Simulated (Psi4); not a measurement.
# C2H4O2 (glycolaldehyde): r2SCAN/def2-SVPD

Aim: the vertical electron affinity of C2H4O2 (glycolaldehyde) at r2SCAN/def2-SVPD, from 2 runs. 

The results are computed with Psi4 1.11.

4 further runs of the same task are left out: 2 that didn't finish, 2 set aside as unsound or not needed.

**1. The structure to begin with**

The species is C2H4O2 (8 atoms), meant as a singlet with charge 0. As SMILES, `O=CCO`. Geometry: relaxed at PBE0-D4/def2-TZVP. This is one conformer, not always the lowest.

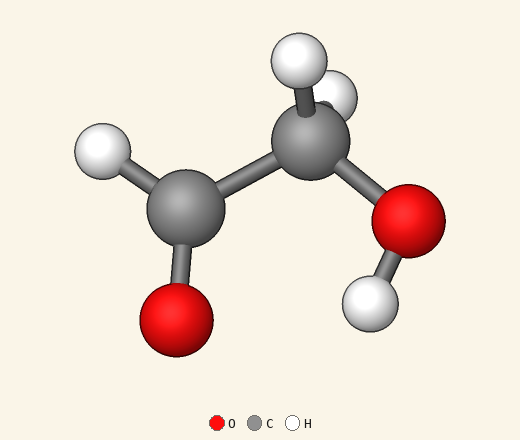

The structure, seen from a chosen angle (oxygen red, carbon grey, hydrogen white).

**2. Energy and gradient at r2SCAN/def2-SVPD**

Input file job.json:

```json
{
 "schema_name": "qcschema_input",
 "schema_version": 1,
 "molecule": {
  "schema_name": "qcschema_molecule",
  "schema_version": 2,
  "symbols": ["O", "C", "C", "O", "H", "H", "H", "H"],
  "geometry": [-1.28010048, -0.34941036, -2.98179885, 0.35148906, 0.55180003, -1.68110036, 0.46241598, 0.07785672, 1.10492287, -1.48891521, -1.46869514, 1.92279633, 1.84739626, 1.77426386, -2.48650163, 2.32587491, -0.75041024, 1.52708768, 0.42556632, 1.92827654, 2.05904559, -2.46968307, -1.87177373, 0.43010167],
  "molecular_charge": 0,
  "molecular_multiplicity": 1,
  "fix_symmetry": "c1",
  "fix_com": true,
  "fix_orientation": true
 },
 "driver": "gradient",
 "model": {
  "method": "r2scan",
  "basis": "def2-SVPD"
 },
 "keywords": {
  "puream": true,
  "e_convergence": 1e-09,
  "d_convergence": 1e-08,
  "scf_type": "pk",
  "dft_radial_points": 99,
  "dft_spherical_points": 590,
  "scf_properties": ["MULLIKEN_CHARGES", "WIBERG_LOWDIN_INDICES", "DIPOLE"]
 }
}
```

On the command line:

```bash
$ psi4 --qcschema job.json -n 1 --memory 1600MB
```

stdout:

```text
[...]
  Running in c1 symmetry.
[...]
  Nuclear repulsion =  120.277890991645947
[...]
  Multiplicity = 1
[...]
  Nalpha       = 16
  Nbeta        = 16
[...]
    Number of basis functions: 118
[...]
   @RKS iter   1:  -228.49759458172616   -1.34673e-01   6.66078e-03 DIIS/ADIIS
[...]
   @RKS iter  12:  -228.76614294635928   -2.41585e-12   3.18391e-09 DIIS
[...]
    Orbital Energies [Eh]
    ---------------------
    Doubly Occupied:
       1A    -18.995866     2A    -18.981174     3A    -10.160461
       4A    -10.122141     5A     -1.040591     6A     -0.991705
       7A     -0.709900     8A     -0.567670     9A     -0.504288
      10A     -0.464036    11A     -0.460199    12A     -0.409534
      13A     -0.373888    14A     -0.338520    15A     -0.262047
      16A     -0.256218
[...]
  @RKS Final Energy:  -228.76614294635928
   => Energetics <=
    Nuclear Repulsion Energy =            120.2778909916459469
    One-Electron Energy =                -549.7494642689777038
    Two-Electron Energy =                 230.0374875201677014
    DFT Exchange-Correlation Energy =     -29.3320571891952433
    Empirical Dispersion Energy =           0.0000000000000000
    VV10 Nonlocal Energy =                  0.0000000000000000
    Total Energy =                       -228.7661429463592810
[...]
 Multipole Moments:
 ------------------------------------------------------------------------------------
     Multipole            Electronic (a.u.)      Nuclear  (a.u.)        Total (a.u.)
 ------------------------------------------------------------------------------------
 L = 1.  Multiply by 2.5417464519 to convert [e a0] to [Debye]
 Dipole X            :         15.9357160          -15.1395409            0.7961752
 Dipole Y            :         10.2367376           -9.6865471            0.5501905
 Dipole Z            :         10.4717226          -10.3993518            0.0723708
 Magnitude           :                                                    0.9704855
[...]
  Mulliken Charges: (a.u.)
   Center  Symbol    Alpha    Beta     Spin     Total
       1     O     4.20149  4.20149  0.00000 -0.40297
       2     C     2.86161  2.86161  0.00000  0.27679
       3     C     2.74954  2.74954  0.00000  0.50092
       4     O     4.22528  4.22528  0.00000 -0.45056
       5     H     0.58395  0.58395  0.00000 -0.16790
       6     H     0.49583  0.49583  0.00000  0.00834
       7     H     0.49610  0.49610  0.00000  0.00781
       8     H     0.38621  0.38621  0.00000  0.22758
   Total alpha = 16.00000, Total beta = 16.00000, Total charge = -0.00000
[...]
  -Total Gradient:
     Atom            X                  Y                   Z
    ------   -----------------  -----------------  -----------------
       1        0.011041573021     0.006200063720     0.008299910489
       2       -0.006533538340    -0.003337439199    -0.006614526292
       3        0.002104215988     0.001252909196     0.001488623382
       4        0.000680213786     0.001261362441    -0.003913611332
       5       -0.004771655101    -0.003768523046     0.001943946280
       6       -0.005053579728     0.001510352934    -0.001395393647
       7       -0.000607165181    -0.004775376209    -0.002659176596
       8        0.003106670901     0.001640922723     0.002809599876
[...]
```

The result, in JSON:

```text
{
 "driver": "gradient",
 "model": {
  "method": "r2scan",
  "basis": "def2-SVPD"
 },
 "success": true,
 "return_result": [0.011041573020784679, 0.006200063720320059, 0.008299910488740347, -0.006533538339552752, -0.0033374391987573138, -0.00661452629237852, 0.002104215987549507, 0.0012529091961081644, 0.001488623381921364, 0.0006802137860143585, 0.0012613624409576335, -0.003913611332248379, -0.0047716551010951735, -0.003768523045952099, 0.001943946280125508, -0.005053579728066082, 0.0015103529339680621, -0.0013953936471512857, -0.0006071651805179615, -0.004775376209247506, -0.0026591765962031833, 0.0031066709012034788, 0.001640922722921656, 0.0028095998763491004],
 "properties": {
  "calcinfo_nbasis": 118,
  "calcinfo_nmo": 118,
  "calcinfo_nalpha": 16,
  "calcinfo_nbeta": 16,
  "calcinfo_natom": 8,
  "nuclear_repulsion_energy": 120.27789099164595,
  "return_energy": -228.76614294635928,
  "return_gradient": [0.011041573020784679, 0.006200063720320059, 0.008299910488740347, -0.006533538339552752, -0.0033374391987573138, -0.00661452629237852, 0.002104215987549507, 0.0012529091961081644, 0.001488623381921364, 0.0006802137860143585, 0.0012613624409576335, -0.003913611332248379, -0.0047716551010951735, -0.003768523045952099, 0.001943946280125508, -0.005053579728066082, 0.0015103529339680621, -0.0013953936471512857, -0.0006071651805179615, -0.004775376209247506, -0.0026591765962031833, 0.0031066709012034788, 0.001640922722921656, 0.0028095998763491004],
  "scf_one_electron_energy": -549.7494642689777,
  "scf_two_electron_energy": 230.0374875201677,
  "scf_xc_energy": -29.332057189195243,
  "scf_dipole_moment": [0.7961751807644717, 0.5501905389807931, 0.07237077930122915],
  "scf_total_energy": -228.76614294635928,
  "scf_total_gradient": [0.011041573020784679, 0.006200063720320059, 0.008299910488740347, -0.006533538339552752, -0.0033374391987573138, -0.00661452629237852, 0.002104215987549507, 0.0012529091961081644, 0.001488623381921364, 0.0006802137860143585, 0.0012613624409576335, -0.003913611332248379, -0.0047716551010951735, -0.003768523045952099, 0.001943946280125508, -0.005053579728066082, 0.0015103529339680621, -0.0013953936471512857, -0.0006071651805179615, -0.004775376209247506, -0.0026591765962031833, 0.0031066709012034788, 0.001640922722921656, 0.0028095998763491004],
  "scf_iterations": 12
 }
}
```

Run time: 1.7 min. Hardware: 1 thread of Intel Xeon Platinum 8259CL at 2.50GHz (Skylake/Cascade Lake), shared host; peak memory 0.72 GiB.

**3. The doublet anion, same level**

Input file c2h4o2.xyz:

```xyz
8
C2H4O2
O     -0.677400    -0.184900    -1.577900
C      0.186000     0.292000    -0.889600
C      0.244700     0.041200     0.584700
O     -0.787900    -0.777200     1.017500
H      0.977600     0.938900    -1.315800
H      1.230800    -0.397100     0.808100
H      0.225200     1.020400     1.089600
H     -1.306900    -0.990500     0.227600
```

Input file calc.py:

```python
import psi4

psi4.set_memory(1600000000)
psi4.set_num_threads(1)
psi4.set_output_file('c2h4o2.out', False)

with open('c2h4o2.xyz') as f:
    atoms = ''.join(f.readlines()[2:])
geom = psi4.geometry('-1 2\n' + atoms + 'symmetry c1\nno_reorient\nno_com')

psi4.set_options({
    'basis': 'def2-SVPD',
    'reference': 'uks',
    'puream': True,
    'e_convergence': 1e-09,
    'd_convergence': 1e-08,
    'scf_type': 'pk',
    'dft_radial_points': 99,
    'dft_spherical_points': 590,
    'maxiter': 200,
})

result, w = psi4.gradient("r2scan", molecule=geom, return_wfn=True)
psi4.oeprop(w, "MULLIKEN_CHARGES", "QUADRUPOLE", "DIPOLE")
print('gradient / Eh bohr^-1')
print(result.np.round(6))
print(f'energy = {w.energy():.10f} Eh')
for k, v in sorted(psi4.core.scalar_variables().items()):
    print(f'{k:45s} {v:18.10f}')
```

On the command line:

```bash
$ python calc.py
```

c2h4o2.out, cut to the lines that bear on the results:

```text
[...]
  Running in c1 symmetry.
[...]
  Nuclear repulsion =  120.277890897721306
[...]
  Multiplicity = 2
[...]
  Nalpha       = 17
  Nbeta        = 16
[...]
    Number of basis functions: 118
[...]
   @UKS iter   1:  -228.24506571281239    1.17856e-01   8.33870e-03 ADIIS/DIIS
[...]
   @UKS iter  16:  -228.72684471155344   -1.13118e-11   9.88065e-09 DIIS
[...]
   @S^2 Observed:                7.563149584E-01
[...]
  @UKS Final Energy:  -228.72684471155344
   => Energetics <=
    Nuclear Repulsion Energy =            120.2778908977213064
    One-Electron Energy =                -557.7786198644550950
    Two-Electron Energy =                 238.4176908962699599
    DFT Exchange-Correlation Energy =     -29.6438066410896184
    Empirical Dispersion Energy =           0.0000000000000000
    VV10 Nonlocal Energy =                  0.0000000000000000
    Total Energy =                       -228.7268447115534400
[...]
  -Total Gradient:
     Atom            X                  Y                   Z
    ------   -----------------  -----------------  -----------------
       1        0.113325137805     0.064158621647     0.082863859399
       2       -0.090703922390    -0.052343187406    -0.061822717000
       3       -0.013918359650    -0.012417963433     0.012775007231
       4        0.009583689072     0.010285673172    -0.017622477164
       5       -0.010109588417    -0.006985260077    -0.000909619589
       6       -0.009260540629     0.008324514590    -0.012853508888
       7        0.002065844235    -0.007629117981    -0.015962718027
       8       -0.000960117486    -0.003383126269     0.013560432601
[...]
 Multipole Moments:
 ------------------------------------------------------------------------------------
     Multipole            Electronic (a.u.)      Nuclear  (a.u.)        Total (a.u.)
[...]
  Mulliken Charges: (a.u.)
   Center  Symbol    Alpha    Beta     Spin     Total
       1     O     4.42014  4.17859  0.24155 -0.59873
       2     C     3.41635  2.65172  0.76462 -0.06807
       3     C     2.65682  2.80125 -0.14443  0.54193
       4     O     4.24916  4.25095 -0.00178 -0.50011
       5     H     0.67286  0.66326  0.00960 -0.33611
       6     H     0.59303  0.52561  0.06742 -0.11864
       7     H     0.59302  0.52596  0.06706 -0.11898
       8     H     0.39863  0.40266 -0.00404  0.19871
   Total alpha = 17.00000, Total beta = 16.00000, Total charge = -1.00000
```

Standard output:

```text
gradient / Eh bohr^-1
[[ 0.113325  0.064159  0.082864]
 [-0.090704 -0.052343 -0.061823]
 [-0.013918 -0.012418  0.012775]
 [ 0.009584  0.010286 -0.017622]
 [-0.01011  -0.006985 -0.00091 ]
 [-0.009261  0.008325 -0.012854]
 [ 0.002066 -0.007629 -0.015963]
 [-0.00096  -0.003383  0.01356 ]]
energy = -228.7268447116 Eh
CURRENT ENERGY                                   -228.7268447116
CURRENT REFERENCE ENERGY                         -228.7268447116
DD SOLVATION ENERGY                                 0.0000000000
DFT FUNCTIONAL TOTAL ENERGY                      -228.7268447116
DFT TOTAL ENERGY                                 -228.7268447116
DFT VV10 ENERGY                                     0.0000000000
DFT XC ENERGY                                     -29.6438066411
GRID ELECTRONS ALPHA                               16.9999996457
GRID ELECTRONS BETA                                15.9999996025
GRID ELECTRONS TOTAL                               32.9999992482
NUCLEAR REPULSION ENERGY                          120.2778908977
ONE-ELECTRON ENERGY                              -557.7786198645
PCM POLARIZATION ENERGY                             0.0000000000
PE ENERGY                                           0.0000000000
SCF ITERATION ENERGY                             -228.7268447116
SCF ITERATIONS                                     16.0000000000
SCF TOTAL ENERGY                                 -228.7268447116
TWO-ELECTRON ENERGY                               238.4176908963
XC GRID RADIAL POINTS                              99.0000000000
XC GRID SPHERICAL POINTS                          590.0000000000
XC GRID TOTAL POINTS                           445025.0000000000
```

Wall time 3 min (1 thread of Intel Xeon Platinum 8259CL at 2.50GHz (Skylake/Cascade Lake), shared host); peak memory 0.72 GiB.

**4. What came out**

Level: r2SCAN/def2-SVPD.

| quantity | value |
| --- | --- |
| singlet C2H4O2: total energy | -228.76614 Eh |
| singlet C2H4O2: dipole moment | 2.47 D |
| singlet C2H4O2: HOMO energy | -6.97 eV |
| singlet C2H4O2: LUMO energy | -2.17 eV |
| singlet C2H4O2: HOMO–LUMO gap | 4.80 eV |
| singlet C2H4O2: largest force on an atom | 0.779 eV/Å |
| doublet anion: total energy | -228.72684 Eh |
| doublet anion: HOMO energy (highest over α and β) | 4.32 eV |
| doublet anion: LUMO energy (lowest over α and β) | 5.16 eV |
| doublet anion: ⟨S²⟩ | 0.756 |
| doublet anion: largest force on an atom | 7.937 eV/Å |
| vertical electron affinity (to the doublet anion) | -1.069 eV |

**Reading.** The anion lies 1.07 eV (103 kJ/mol) above the neutral: the electron isn't bound at this level, and such a value depends on the basis. The largest force (singlet C2H4O2) is 0.78 eV/Å: the shape isn't a stationary point for this species at this level. Mulliken charges (doublet anion) run from -0.60 on O1 to +0.54 on C3; in a basis this large or diffuse they mean little. The HOMO (doublet anion) lies at positive energy, 4.32 eV, as semi-local functionals often give for anions; only total energies tell whether the electron is bound.
